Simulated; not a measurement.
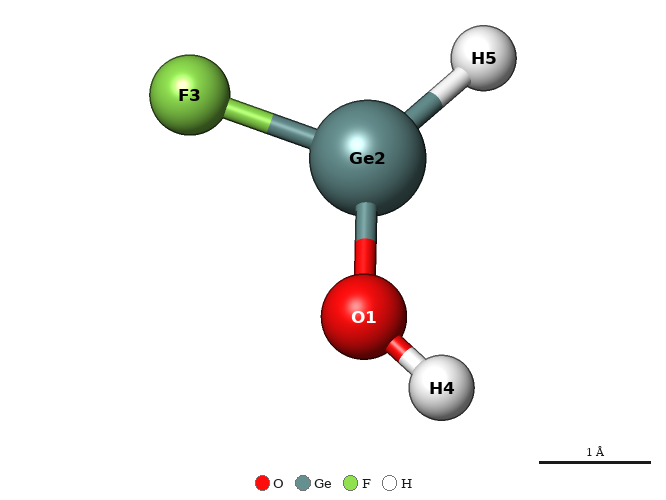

(Drawn from a calculation with the program.)

The atoms are numbered. State: charge +1, singlet. Geometry: atoms displaced at random (about 0.03 Å) from a stationary point of GFN2-xTB.

List the bonds and their lengths.

| bond | length (Å) |
| --- | --- |
| O1–Ge2 | 1.670 |
| O1–H4 | 0.995 |
| Ge2–F3 | 1.711 |
| Ge2–H5 | 1.577 |

Timing: the CCSD(T)/def2-TZVPP run behind this (5 atoms in its input) needed 57 s (wall time) on 4 threads (processor not recorded). The program was a development build.
